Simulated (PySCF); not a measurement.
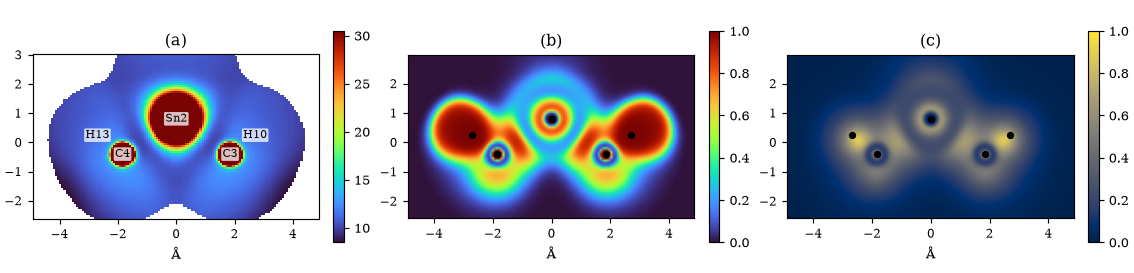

C₃H₉ClSn, SMILES `C[Sn](C)(C)Cl`. Three fields in the plane of Sn2, C3, C4, H10 and H13.

Computed with PySCF, PBE/def2-TZVP, geometry: GFN2-xTB. Core potentials replace the inner electrons of Sn; spin–orbit coupling isn't included. No frequency check shows the geometry to be a minimum. GFN2-xTB bond lengths at metals and heavier atoms can be off by up to 0.1 Å and shapes distorted, which carries into these values.

Q: The panels show, in some order, the electron localisation function (ELF), average local ionisation energy and localised orbital locator (LOL). Which is which?

A: (a) is the average local ionisation energy: it is high near the heavier nuclei and lowest where loosely bound electrons reach out. (b) is the electron localisation function (ELF): it runs from 0 to 1 and is close to 1 over wide basins that fill the valence regions. (c) is the localised orbital locator (LOL): it runs from 0 to 1, peaks where electrons are localised, as in bonds, and fades smoothly outside.

Cost: the PySCF run behind this (14 atoms in its input) took 34 s of wall time on one thread of Intel Xeon 6975P-C (Granite Rapids). The host was shared, so the time is rough.
